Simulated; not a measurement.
# States layer by layer in Au(210)

The density of states of Au(210), projected onto the atoms of each layer (PBE-D3(BJ), 16 × 14 k-points in the plane). Symbols along the top name the layers, the dashed line is the Fermi level. The brightest or darkest 1 % of values share one colour.

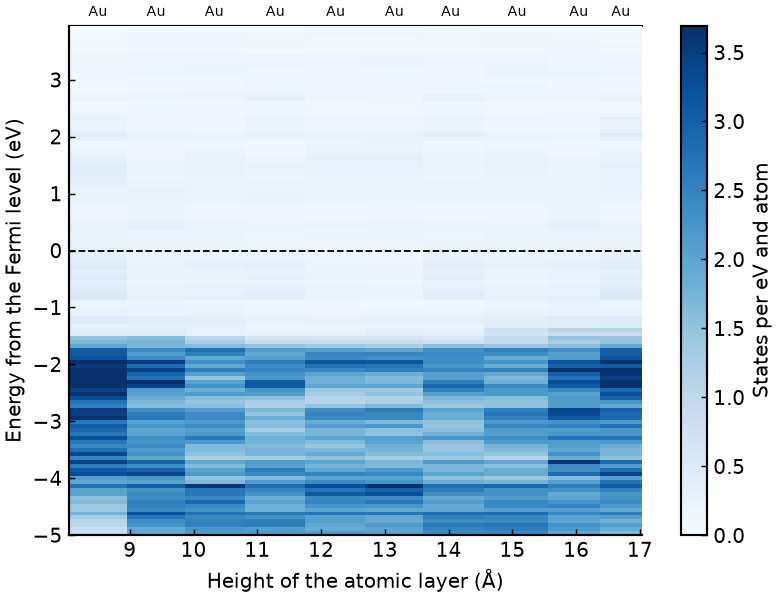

Within 1 eV of the Fermi level the lowest layer holds 0.32 states per eV and atom, the topmost 0.30 and the middle one 0.20. Near the lower face the layers keep the bulk's spacing, near the upper one they are relaxed. Spin–orbit coupling is left out.

Values given without a source come from calculations.

Run time: 2 min on 4 threads of Intel Xeon 6975P-C (Granite Rapids), shared host (SCF and DOS, PBE-D3(BJ), Au, 10 atoms, k-mesh 16×14×1, cutoff 420 eV).
